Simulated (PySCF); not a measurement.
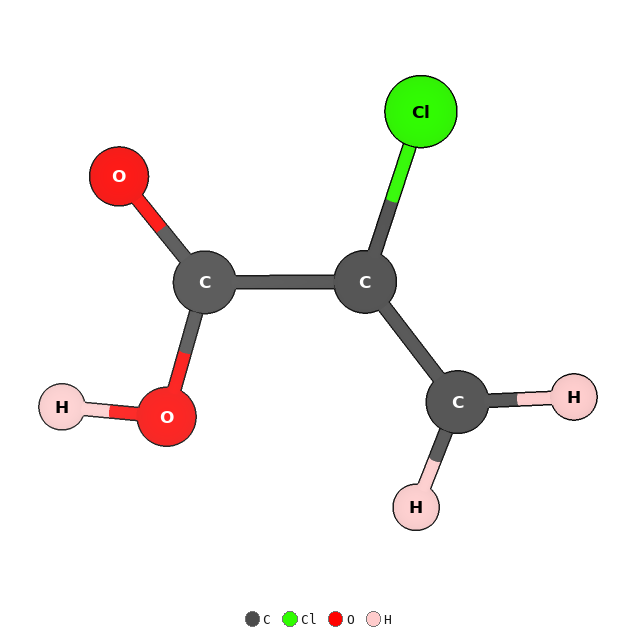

Computed geometry: PBE0-D3(BJ)/def2-SVP optimisation. No frequency run is at hand to confirm it as a minimum. Properties computed with PBE0-D3(BJ)/def2-SVP, gas phase (PySCF 2.14.0).

Computed properties:

The species is C₃H₃ClO₂ (`C=C(Cl)C(=O)O`).
- rotational constants: 4.926, 2.384, 1.606 GHz

Time and hardware: the PBE0-D3(BJ)/def2-SVP geometry optimisation behind this (9 atoms in its input) took 24 s of wall time on one thread of Arm Neoverse V2, with a peak memory of 0.42 GiB. The host was shared with other jobs.
